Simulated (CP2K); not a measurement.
# C2H7FGe (SMILES [CH3][GeH2][CH2]F): a chain of runs, part 2 of 2

CP2K 2026.2. Earlier steps stand in the parts before.

**5. The doublet cation: a structure relaxation at PM6 (run 4)**

molecule.xyz

```xyz
11

C      9.446294    11.993433     9.571578
Ge     9.662504    10.094813     9.205248
C      9.053612     9.097319    10.783747
F      9.857309     9.445097    11.834293
H      8.406139    12.251752     9.790744
H     10.039309    12.299440    10.440552
H      9.765057    12.607915     8.724750
H      8.775502     9.708074     8.036883
H     11.133271     9.790094     8.988727
H      9.136781     8.002864    10.662236
H      8.016172     9.340298    11.073342
```

run.inp

```
&FORCE_EVAL
  METHOD Quickstep
  &DFT
    CHARGE 1
    MULTIPLICITY 2
    SPIN_POLARIZED T
    &QS
      METHOD PM6
      EPS_DEFAULT 1.0E-10
      &SE
        &COULOMB
          CUTOFF [angstrom] 50
          RC_RANGE [angstrom] 0
        &END COULOMB
        &EXCHANGE
          CUTOFF [angstrom] 50
          RC_RANGE [angstrom] 0
        &END EXCHANGE
      &END SE
    &END QS
    ! isolated system
    &POISSON
      PERIODIC NONE
      POISSON_SOLVER ANALYTIC
    &END POISSON
    ! SCF settings
    &SCF
      SCF_GUESS ATOMIC
      EPS_SCF 1.0E-06
      MAX_SCF 100
      ADDED_MOS 8
      &DIAGONALIZATION
        ALGORITHM STANDARD
      &END DIAGONALIZATION
      &MIXING
        METHOD DIRECT_P_MIXING
        ALPHA 0.4
      &END MIXING
    &END SCF
    &PRINT
      &MOMENTS
        PERIODIC F
        REFERENCE COM
        MAX_MOMENT 1
      &END MOMENTS
      &MULLIKEN OFF
      &END MULLIKEN
      &HIRSHFELD OFF
      &END HIRSHFELD
    &END PRINT
  &END DFT
  ! structure
  &SUBSYS
    &CELL
      ABC 19.1 20.6 19.8
      PERIODIC NONE
    &END CELL
    &TOPOLOGY
      COORD_FILE_NAME molecule.xyz
      COORD_FILE_FORMAT XYZ
      &CENTER_COORDINATES
      &END CENTER_COORDINATES
    &END TOPOLOGY
  &END SUBSYS
&END FORCE_EVAL
! ionic moves
&MOTION
  &GEO_OPT
    OPTIMIZER LBFGS
    MAX_ITER 100
    MAX_FORCE 4.5E-04
    RMS_FORCE 3.0E-04
  &END GEO_OPT
  &PRINT
    &TRAJECTORY
      &EACH
        GEO_OPT 1
      &END EACH
    &END TRAJECTORY
    &FORCES ON
      &EACH
        GEO_OPT 1
      &END EACH
    &END FORCES
    &RESTART OFF
    &END RESTART
    &RESTART_HISTORY OFF
    &END RESTART_HISTORY
  &END PRINT
&END MOTION
&GLOBAL
  PROJECT_NAME run
  RUN_TYPE GEO_OPT
  PRINT_LEVEL LOW
&END GLOBAL
```

Started as:

```bash
$ OMP_NUM_THREADS=1 cp2k.psmp -i run.inp > run.out 2>&1
```

Standard output:

```text
CP2K| version string:                                       CP2K version 2026.2
 CP2K| Input file name                                                   run.inp

[... 11 lines left out ...]
 GLOBAL| CPU model name           Intel(R) Xeon(R) Platinum 8259CL CPU @ 2.50GHz
[... 82 lines left out ...]
  Step     Update method      Time    Convergence         Total energy    Change
[... 109 lines left out ...]
  Total energy [eV]:                                         -880.42077420476517

  Atomic reference energy [eV]:                               889.29876091929282
  Heat of formation [kcal/mol]:                               204.73125350214809

 *******************************************************************************
 *   ___                                                                       *
 *  /   \                                                                      *
 * [ABORT]                                                                     *
 *  \___/     SCF run NOT converged. To continue the calculation regardless,   *
 *    |             please set the keyword IGNORE_CONVERGENCE_FAILURE.         *
 *  O/|                                                                        *
 * /| |                                                                        *
 * / \                                                            qs_scf.F:702 *
 *******************************************************************************

 ===== Routine Calling Stack =====

            8 scf_env_do_scf
            7 qs_energies
            6 qs_forces
            5 cp_eval_at
            4 cp_opt_gopt_step
            3 geoopt_lbfgs
            2 cp_geo_opt
            1 CP2K
```

Run time: 1.9 s. Hardware: 1 thread of Intel Xeon Platinum 8259CL at 2.50GHz (Skylake/Cascade Lake), shared host; peak memory 0.18 GiB.

The iterations ended before the threshold was met.

**6. The doublet cation: a geometry optimisation at PM6 (run 5)**

molecule.xyz is that of step 5.

job.inp

```
&GLOBAL
   PROJECT_NAME job
   RUN_TYPE GEO_OPT
   PRINT_LEVEL LOW
&END GLOBAL
! ionic moves
&MOTION
   &GEO_OPT
      OPTIMIZER LBFGS
      MAX_ITER 100
      MAX_FORCE 4.5E-04
      RMS_FORCE 3.0E-04
   &END GEO_OPT
   &PRINT
      &TRAJECTORY
         &EACH
            GEO_OPT 1
         &END EACH
      &END TRAJECTORY
      &FORCES ON
         &EACH
            GEO_OPT 1
         &END EACH
      &END FORCES
      &RESTART OFF
      &END RESTART
      &RESTART_HISTORY OFF
      &END RESTART_HISTORY
   &END PRINT
&END MOTION
&FORCE_EVAL
   METHOD Quickstep
   &DFT
      CHARGE 1
      MULTIPLICITY 2
      UKS T
      &QS
         METHOD PM6
         EPS_DEFAULT 1.0E-10
         &SE
            &COULOMB
               CUTOFF [angstrom] 50
               RC_RANGE [angstrom] 0
            &END COULOMB
            &EXCHANGE
               CUTOFF [angstrom] 50
               RC_RANGE [angstrom] 0
            &END EXCHANGE
         &END SE
      &END QS
      &POISSON
         PERIODIC NONE
         POISSON_SOLVER ANALYTIC
      &END POISSON
      ! SCF settings
      &SCF
         SCF_GUESS ATOMIC
         EPS_SCF 1.0E-06
         MAX_SCF 40
         &OT
            MINIMIZER CG
            PRECONDITIONER FULL_SINGLE_INVERSE
         &END OT
         &OUTER_SCF
            EPS_SCF 1.0E-06
            MAX_SCF 10
         &END OUTER_SCF
      &END SCF
      ! extra output
      &PRINT
         &MOMENTS
            PERIODIC F
            REFERENCE COM
            MAX_MOMENT 1
         &END MOMENTS
         &MULLIKEN OFF
         &END MULLIKEN
         &HIRSHFELD OFF
         &END HIRSHFELD
      &END PRINT
   &END DFT
   ! structure
   &SUBSYS
      ! box in angstrom
      &CELL
         ABC 19.1 20.6 19.8
         PERIODIC NONE
      &END CELL
      &TOPOLOGY
         COORD_FILE_NAME molecule.xyz
         COORD_FILE_FORMAT XYZ
         &CENTER_COORDINATES
         &END CENTER_COORDINATES
      &END TOPOLOGY
   &END SUBSYS
&END FORCE_EVAL
```

Started as:

```bash
$ OMP_NUM_THREADS=1 cp2k.psmp job.inp > job.out
```

Standard output:

```text
CP2K| version string:                                       CP2K version 2026.2
[...]
 GLOBAL| Method name                                                        CP2K
[...]
 GLOBAL| Run type                                                        GEO_OPT
[...]
                             - Atoms:                                         11
[...]
                             - Spherical basis functions:                     23
[...]
 Number of electrons:                                                         13
[...]
     1 OT CG       0.80E-01    0.0     0.19881748       -27.3205357420 -2.73E+01
[...]
  *** SCF run converged in    27 steps ***
[...]
 ENERGY| Total FORCE_EVAL ( QS ) energy [hartree]            -32.370004149166995
[...]
 OPT| Step number                                                              1
[...]
 OPT| Total energy [hartree]                                      -32.3910673740
[...]
 OPT| Step number                                                             13
[...]
 OPT| Total energy [hartree]                                      -32.4102378197
[...]
 OPT| Step number                                                             14
[...]
 OPT| Total energy [hartree]                                      -32.4102471737
[...]
 ***                    GEOMETRY OPTIMIZATION COMPLETED                      ***
[...]
    11 OT CG       0.53E+00    0.0     0.00000086       -32.4102471736 -5.98E-10
  *** SCF run converged in    11 steps ***
  Core-core repulsion energy [eV]:                           1557.42997903769810
  Core Hamiltonian energy [eV]:                             -1417.07854201996338
  Two-electron integral energy [eV]:                        -2044.55822748877904
  Electronic energy [eV]:                                   -2439.35765576435278
  Total energy [eV]:                                         -881.92767672665502
  Atomic reference energy [eV]:                               889.29876091929282
  Heat of formation [kcal/mol]:                               169.98125306486332
[...]
 SE_DIPOLE| Moment [Debye]          0.86611863       0.21803094       2.27065621
 SE_DIPOLE| Derivative [a.u.]       0.00000000       0.00000000       0.00000000
 ENERGY| Total FORCE_EVAL ( QS ) energy [hartree]            -32.410247173598407
[...]
```

It took 12 s on 1 thread of Intel Xeon Platinum 8259CL at 2.50GHz (Skylake/Cascade Lake), shared host; peak memory 0.19 GiB.

The path in brief:

```csv
step,energy from the first frame kept (eV),largest force (eV/Å)
1,0.0000,3.2622
2,-0.2981,1.0833
3,-0.4119,0.5734
4,-0.4592,0.4228
5,-0.4804,0.3848
6,-0.4951,0.2486
7,-0.5075,0.2177
8,-0.5115,0.6891
9,-0.5178,0.1486
10,-0.5195,0.0997
11,-0.5209,0.0842
12,-0.5216,0.0717
13,-0.5217,0.1197
14,-0.5219,0.0279
15,-0.5219,0.0279
```

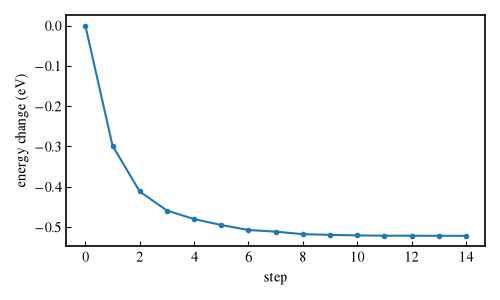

Energy along the run.

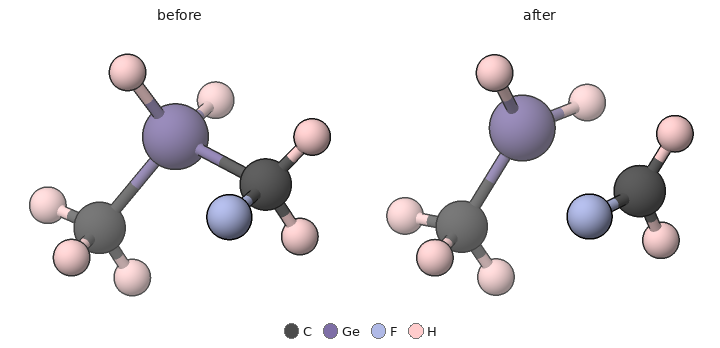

Before and after, at one scale.

After the run. Bond lengths: C1–Ge2 1.863 Å, C3–F4 1.313 Å, C1–H5 1.106 Å, C1–H6 1.108 Å, C1–H7 1.114 Å, Ge2–H8 1.498 Å, Ge2–H9 1.498 Å, C3–H10 1.086 Å, C3–H11 1.087 Å. Some angles: C1–Ge2–H8 117.5°, C1–Ge2–H9 118.0°, Ge2–C1–H5 115.9°, Ge2–C1–H6 115.4°, Ge2–C1–H7 112.7°, F4–C3–H10 115.2°, F4–C3–H11 115.2°, H8–Ge2–H9 123.8°, H5–C1–H6 105.3°, H5–C1–H7 103.1°. A long bond or contact: Ge2–C3 2.554 Å.

**7. Energy and forces at PM6 (run 6)**

molecule.xyz

```xyz
11

C      9.436460    11.980667     9.504530
Ge     9.756359    10.254051     8.883289
C      8.949908     8.966576    10.936626
F      9.849556     9.465210    11.752036
H      8.384101    12.221019     9.745492
H     10.016098    12.278354    10.400667
H      9.709585    12.763476     8.760227
H      8.677655     9.597079     8.077075
H     11.135505     9.692532     9.043516
H      9.148708     7.956079    10.591306
H      7.956079     9.396771    11.025868
```

run.inp

```
&global
   project run
   run_type ENERGY_FORCE
   print_level MEDIUM
&end global
&force_eval
   method QUICKSTEP
   &dft
      &qs
         method PM6
         eps_default 1.0E-10
         &se
            &coulomb
               cutoff [angstrom] 50
               rc_range [angstrom] 0
            &end coulomb
            &exchange
               cutoff [angstrom] 50
               rc_range [angstrom] 0
            &end exchange
         &end se
      &end qs
      &poisson
         periodic NONE
         poisson_solver ANALYTIC
      &end poisson
      &scf
         scf_guess ATOMIC
         eps_scf 1.0E-06
         max_scf 150
         added_mos 4
         &diagonalization
            algorithm STANDARD
         &end diagonalization
         &mixing
            method DIRECT_P_MIXING
            alpha 0.4
         &end mixing
      &end scf
      &print
         &moments
            periodic F
            reference COM
            max_moment 1
         &end moments
         &mo ON
            energies T
            occupation_numbers T
            ndigits 6
            &each
               qs_scf 0
            &end each
            add_last NUMERIC
         &end mo
         &hirshfeld OFF
         &end hirshfeld
      &end print
   &end dft
   &subsys
      &cell
         abc 19.2 20.8 19.7
         periodic NONE
      &end cell
      &topology
         coord_file_name molecule.xyz
         coord_file_format XYZ
         &center_coordinates
         &end center_coordinates
      &end topology
   &end subsys
   &print
      &forces ON
      &end forces
   &end print
&end force_eval
```

Started as:

```bash
$ OMP_NUM_THREADS=1 cp2k.psmp -i run.inp -o run.out
```

Standard output:

```text
CP2K| version string:                                       CP2K version 2026.2
[...]
 GLOBAL| Method name                                                        CP2K
[...]
 GLOBAL| Run type                                                   ENERGY_FORCE
[...]
                             - Atoms:                                         11
[...]
                             - Spherical basis functions:                     23
[...]
 Number of electrons:                                                         26
[...]
     1 P_Mix/Diag. 0.40E+00    0.0     0.81064574       -26.7828028268 -2.68E+01
[...]
    17 DIIS/Diag.  0.19E-06    0.0     0.00000023       -32.6903208686 -6.93E-12
  *** SCF run converged in    17 steps ***
  Core-core repulsion energy [eV]:                           1557.43000820554835
  Core Hamiltonian energy [eV]:                             -1443.95182456060047
  Two-electron integral energy [eV]:                        -2006.05410638868534
  Electronic energy [eV]:                                   -2446.97887775494291
  Total energy [eV]:                                         -889.54886954939479
  Atomic reference energy [eV]:                               889.29876091929282
  Heat of formation [kcal/mol]:                                -5.76764248460637
[...]
 SE_DIPOLE| Moment [Debye]          0.74613184      -0.10371205       1.22286869
 SE_DIPOLE| Derivative [a.u.]       0.00000000       0.00000000       0.00000000
 ENERGY| Total FORCE_EVAL ( QS ) energy [hartree]            -32.690320868597681
 FORCES| Atomic forces [hartree/bohr]
 FORCES|   Atom     x               y               z               |f|
 FORCES|      1 -1.82970000E-03  3.53165868E-02  1.42948042E-03   3.53928315E-02
 FORCES|      2 -2.15978163E-02 -4.95155890E-02  4.66760966E-02   7.13926973E-02
 FORCES|      3  5.42096184E-03  2.84432979E-02 -7.46290811E-02   8.00494083E-02
 FORCES|      4  1.23594463E-02  2.43248742E-03  2.48460361E-02   2.78567481E-02
 FORCES|      5  2.61138451E-03 -5.92409320E-03 -1.64937838E-04   6.47621910E-03
 FORCES|      6 -1.46931813E-03 -6.11703735E-03 -1.71826753E-03   6.52146341E-03
 FORCES|      7 -3.33055028E-04 -4.74792463E-03  1.25962929E-03   4.92345203E-03
 FORCES|      8  2.28346730E-03  2.73319879E-03 -7.47474178E-03   8.27987700E-03
 FORCES|      9  2.96594201E-03  2.34354938E-03 -5.65532796E-03   6.80233563E-03
 FORCES|     10 -4.60258123E-03  2.75142307E-03  9.23949246E-03   1.06828041E-02
 FORCES|     11  4.19126877E-03 -7.71589920E-03  6.19162137E-03   1.07442082E-02
 FORCES| Sum    -4.99600361E-16 -2.84494650E-16 -9.71445147E-17
 FORCES| Total atomic force                                       5.83073566E-16
[...]
```

Wall time 1.6 s (1 thread of Intel Xeon Platinum 8259CL at 2.50GHz (Skylake/Cascade Lake), shared host); peak memory 0.19 GiB.

**8. Outcome**

This closing draws on all 2 parts.

| quantity | value |
| --- | --- |
| run 1, PM6: total energy at the end | -32.75311 Eh |
| run 1, PM6: dipole moment | 1.74 D |
| run 1, PM6: heat of formation | -45.2 kcal/mol |
| doublet cation, run 3: total energy | -32.37000 Eh |
| doublet cation, run 3: heat of formation at this unrelaxed shape | 195.2 kcal/mol |
| doublet cation, run 3: largest force on an atom | 4.813 eV/Å |
| doublet cation, run 5: total energy at the end | -32.41025 Eh |
| doublet cation, run 5: heat of formation | 170.0 kcal/mol |
| run 6, PM6: total energy | -32.69032 Eh |
| run 6, PM6: dipole moment | 1.44 D |
| run 6, PM6: HOMO energy | -8.34 eV |
| run 6, PM6: LUMO energy | -0.55 eV |
| run 6, PM6: HOMO–LUMO gap | 7.79 eV |
| run 6, PM6: heat of formation at this unrelaxed shape | -5.8 kcal/mol |
| run 6, PM6: largest force on an atom | 4.116 eV/Å |
| doublet cation, run 2 | no result (not converged) |
| doublet cation, run 4 | no result (not converged) |
| adiabatic ionisation energy (to the doublet cation, no zero-point term) | 9.330 eV |

The adiabatic ionisation energy (to the doublet cation, no zero-point term) is 9.33 eV (215 kcal/mol). The largest force (run 6, PM6) is 4.12 eV/Å: the shape isn't a stationary point for this species at this level. The second species lost a bond as it relaxed, so this leads to another structure. The optimisation (run 1, PM6) took 11 steps. The optimisation (doublet cation, run 5) took 14 steps. 2 of the 6 runs did not end normally.
